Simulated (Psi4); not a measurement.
**C3H5Cl (SMILES C=C(C)Cl): revPBE/def2-SVP**

Aim: the vertical ionisation energy of C3H5Cl at revPBE/def2-SVP, from 2 runs. 

The calculation is run with Psi4 1.11.

### 1 Starting point

The species is C3H5Cl (9 atoms), meant as a singlet with charge 0. As SMILES, `C=C(C)Cl`. The shape is that of a PBE0-D4/def2-TZVP optimisation.

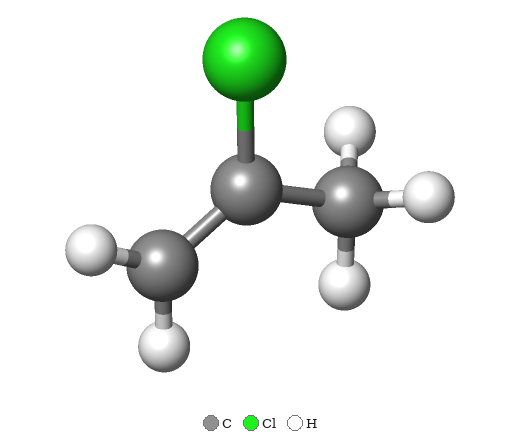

Viewed from a chosen angle; carbon grey, chlorine green, hydrogen white.

### 2 Energy and gradient at revPBE/def2-SVP

Input file job.in:

```
memory 2.2 GB

molecule geom {
  0 1
  C     -0.43711255     2.46091474    -0.89603254
  C     -0.36004952    -0.03705753    -0.80753666
  C      0.61064610    -1.60065472     1.31421003
  Cl    -1.46869514    -1.79866022    -3.35146708
  H     -1.17465376     3.46691045    -2.51463966
  H      0.25596340     3.54917022     0.69360508
  H     -0.86882048    -2.84923456     2.03355318
  H      2.16953787    -2.79807968     0.68066045
  H      1.27320298    -0.39332760     2.84766609
  units bohr
  symmetry c1
}

set globals {
  reference rks
  puream true
  e_convergence 1e-09
  d_convergence 1e-08
  scf_type pk
  dft_radial_points 99
  dft_spherical_points 590
}

gradient("revpbe/def2-SVP")
print_variables()
```

Run with:

```bash
psi4 -n 1 job.in job.out
```

job.out:

```text
[...]
  Running in c1 symmetry.
[...]
  Nuclear repulsion =  149.772381533680829
[...]
  Multiplicity = 1
[...]
  Nalpha       = 20
  Nbeta        = 20
[...]
    Number of basis functions: 85
[...]
   @RKS iter   1:  -576.67679198079986    1.30588e-01   1.07989e-02 ADIIS/DIIS
[...]
   @RKS iter  12:  -577.15727970921444   -2.50111e-12   4.88726e-09 DIIS
[...]
    Orbital Energies [Eh]
    ---------------------
    Doubly Occupied:
       1A   -100.647921     2A     -9.962556     3A     -9.917939
       4A     -9.905102     5A     -9.172340     6A     -6.997697
       7A     -6.986606     8A     -6.985782     9A     -0.797884
      10A     -0.686732    11A     -0.631576    12A     -0.485634
      13A     -0.426932    14A     -0.403194    15A     -0.388093
      16A     -0.345124    17A     -0.330449    18A     -0.299679
      19A     -0.260096    20A     -0.217924
[...]
  @RKS Final Energy:  -577.15727970921444
   => Energetics <=
    Nuclear Repulsion Energy =            149.7723815336808286
    One-Electron Energy =               -1089.0828693505600313
    Two-Electron Energy =                 408.3957459277943371
    DFT Exchange-Correlation Energy =     -46.2425378201294848
    Empirical Dispersion Energy =           0.0000000000000000
    VV10 Nonlocal Energy =                  0.0000000000000000
    Total Energy =                       -577.1572797092144356
[...]
 Multipole Moments:
 ------------------------------------------------------------------------------------
     Multipole            Electronic (a.u.)      Nuclear  (a.u.)        Total (a.u.)
 ------------------------------------------------------------------------------------
 L = 1.  Multiply by 2.5417464519 to convert [e a0] to [Debye]
 Dipole X            :         -2.6788652            2.8962868            0.2174215
 Dipole Y            :         -2.5960826            2.7217043            0.1256216
 Dipole Z            :         -6.0896115            6.5806737            0.4910622
 Magnitude           :                                                    0.5515388
[...]
  -Total Gradient:
     Atom            X                  Y                   Z
    ------   -----------------  -----------------  -----------------
       1        0.000337344009    -0.018232548669     0.000125469648
       2       -0.000858957015     0.015771411527    -0.001419952590
       3       -0.000094510838    -0.001070049167    -0.000229275173
       4        0.004961765779     0.008281657185     0.011410203741
       5        0.004374788867    -0.006485504916     0.009593404768
       6       -0.003917031652    -0.007067633939    -0.009023474351
       7        0.007553757512     0.007291641741    -0.004392130465
       8       -0.008515884530     0.007036504739     0.002757522886
       9       -0.003841359383    -0.005528084994    -0.008822057831
[...]
```

It took 16 s on 1 thread of Intel Xeon 6975P-C (Granite Rapids), shared host; peak memory 1.4 GiB.

### 3 The doublet cation, same level

Input file calc.py:

```python
import psi4

psi4.set_memory(2200000000)
psi4.set_num_threads(1)
psi4.core.set_output_file('psi4.out', False)

m = psi4.geometry("""
1 2
C     -0.231310     1.302260    -0.474160
C     -0.190530    -0.019610    -0.427330
C      0.323140    -0.847030     0.695450
Cl    -0.777200    -0.951810    -1.773520
H     -0.621600     1.834610    -1.330690
H      0.135450     1.878140     0.367040
H     -0.459760    -1.507750     1.076110
H      1.148070    -1.480680     0.360190
H      0.673750    -0.208140     1.506920
symmetry c1
no_reorient
no_com
""")

options = {'reference': 'uks', 'puream': True, 'e_convergence': 1e-09, 'd_convergence': 1e-08, 'scf_type': 'pk', 'dft_radial_points': 99, 'dft_spherical_points': 590, 'maxiter': 100}
psi4.set_options(options)

e, wfn = psi4.gradient('revpbe/def2-SVP', return_wfn=True)
psi4.oeprop(wfn, 'QUADRUPOLE', 'DIPOLE', 'WIBERG_LOWDIN_INDICES', title='REVPBE')
print('gradient / Eh bohr^-1')
print(e.np.round(6))
print(f'energy = {wfn.energy():.10f} Eh')
```

Run with:

```bash
python calc.py
```

psi4.out:

```text
[...]
  Running in c1 symmetry.
[...]
  Nuclear repulsion =  149.772381424033114
[...]
  Multiplicity = 2
[...]
  Nalpha       = 20
  Nbeta        = 19
[...]
    Number of basis functions: 85
[...]
   @UKS iter   1:  -576.16030645672561    6.47074e-01   1.17293e-02 DIIS/ADIIS
[...]
   @UKS iter  15:  -576.81667310971409   -2.04636e-12   3.04570e-09 DIIS
[...]
   @S^2 Observed:                7.528245862E-01
[...]
  @UKS Final Energy:  -576.81667310971409
   => Energetics <=
    Nuclear Repulsion Energy =            149.7723814240331137
    One-Electron Energy =               -1078.7969082082104251
    Two-Electron Energy =                 398.1219412129197508
    DFT Exchange-Correlation Energy =     -45.9140875384565987
    Empirical Dispersion Energy =           0.0000000000000000
    VV10 Nonlocal Energy =                  0.0000000000000000
    Total Energy =                       -576.8166731097140882
  UHF NO Occupations:
  HONO-2 :   18  A 1.9995909
  HONO-1 :   19  A 1.9992307
[...]
  -Total Gradient:
     Atom            X                  Y                   Z
    ------   -----------------  -----------------  -----------------
       1        0.004657946942    -0.075510001385     0.007887540197
       2       -0.001385314995     0.109687336630     0.000616329328
       3        0.001662257640    -0.018445741909     0.002948050149
       4       -0.001910891576    -0.013085098978    -0.004723487889
       5        0.005278645738    -0.008776488119     0.011532108080
       6       -0.004549576517    -0.008579848831    -0.010482057146
       7        0.008956202774     0.010116975441    -0.003560317691
       8       -0.008942901094     0.009819230567     0.004399961168
       9       -0.003766460336    -0.005229221947    -0.008618429059
[...]
 Multipole Moments:
 ------------------------------------------------------------------------------------
     Multipole            Electronic (a.u.)      Nuclear  (a.u.)        Total (a.u.)
 ------------------------------------------------------------------------------------
 L = 1.  Multiply by 2.5417464519 to convert [e a0] to [Debye]
 Dipole X            :         24.1140199          -24.4316833           -0.3176634
 Dipole Y            :         24.8625479          -24.6625700            0.1999779
 Dipole Z            :         54.8646384          -55.5702502           -0.7056118
 Magnitude           :                                                    0.7992429
 L = 2.  Multiply by 1.3450342976 to convert [e a0^2] to [Debye ang]
 Quadrupole XX       :        -69.3799494           49.3597806          -20.0201688
 Quadrupole XY       :        -25.5572423           25.4100797           -0.1471626
[...]
```

On the terminal:

```text
gradient / Eh bohr^-1
[[ 0.004658 -0.07551   0.007888]
 [-0.001385  0.109687  0.000616]
 [ 0.001662 -0.018446  0.002948]
 [-0.001911 -0.013085 -0.004723]
 [ 0.005279 -0.008776  0.011532]
 [-0.00455  -0.00858  -0.010482]
 [ 0.008956  0.010117 -0.00356 ]
 [-0.008943  0.009819  0.0044  ]
 [-0.003766 -0.005229 -0.008618]]
energy = -576.8166731097 Eh
```

It took 25 s on 1 thread of Intel Xeon 6975P-C (Granite Rapids), shared host; peak memory 1.4 GiB.

### 4 Results

Level: revPBE/def2-SVP.

| quantity | value |
| --- | --- |
| singlet C3H5Cl: total energy | -577.15728 Eh |
| singlet C3H5Cl: dipole moment | 1.40 D |
| singlet C3H5Cl: HOMO energy | -5.93 eV |
| singlet C3H5Cl: LUMO energy | -0.67 eV |
| singlet C3H5Cl: HOMO–LUMO gap | 5.26 eV |
| singlet C3H5Cl: largest force on an atom | 0.938 eV/Å |
| doublet cation: total energy | -576.81667 Eh |
| doublet cation: HOMO energy (highest over α and β) | -13.69 eV |
| doublet cation: LUMO energy (lowest over α and β) | -12.55 eV |
| doublet cation: ⟨S²⟩ | 0.753 |
| doublet cation: largest force on an atom | 5.641 eV/Å |
| vertical ionisation energy (to the doublet cation) | 9.268 eV |

**Reading.** The vertical ionisation energy comes to 9.27 eV (214 kcal/mol). The largest force (singlet C3H5Cl) is 0.94 eV/Å: the shape isn't a stationary point for this species at this level. The negative HOMO energy of the first species, 5.93 eV, lies 3.34 eV below that difference. With no_com the log's rotational constants are taken about the origin, not the centre of mass, so they aren't the molecule's.
